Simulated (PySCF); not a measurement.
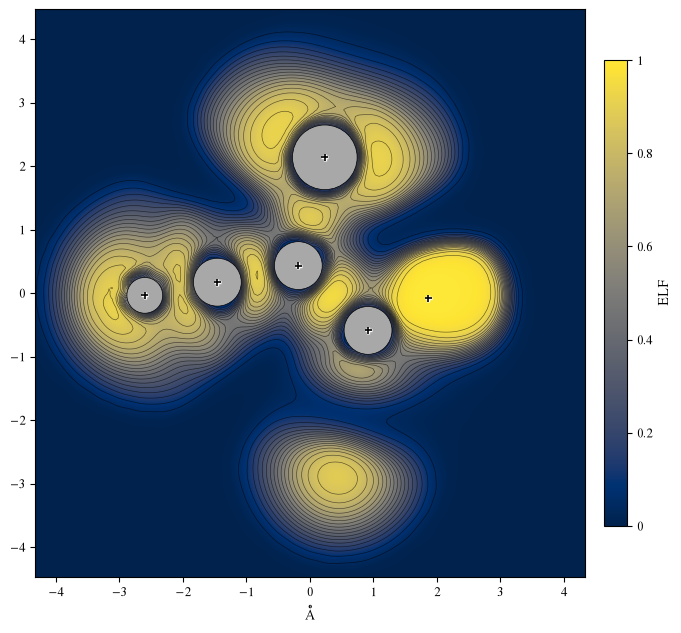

The electron localisation function on a plane through atoms (crosses mark nuclei in the plane; grey discs cover the cores).

Theory: PBE0/pcSseg-1, SCF density, gas phase, non-relativistic in PySCF.

Candidates:
A. CH₈BNSSi (SMILES CSBN[SiH3])
B. C₄H₅ClO₂Si (SMILES O=C=C(Cl)CC(=O)[SiH3])
C. C₅H₁₁O₂Si (SMILES C=C(C)O[SiH-]COC) (charge −1)

Question: Which candidate gave the map?

Answer: Candidate B: C₄H₅ClO₂Si on the plane of atoms C2, C3 and C5, which holds O, C, Cl and H. C–O (1.16 Å): the ELF peaks at about 0.85 between the atoms; a multiple bond. C–C (1.30 Å): the ELF peaks at about 0.90 between the atoms; a multiple bond.

Cost: 3 timed runs behind this (PBE0/pcSseg-1 NMR shielding; inputs of 13 to 19 atoms) needed 16 to 36 s of wall time each, on one thread of AMD EPYC 7R43. The hosts were shared with other jobs, which can slow a run.
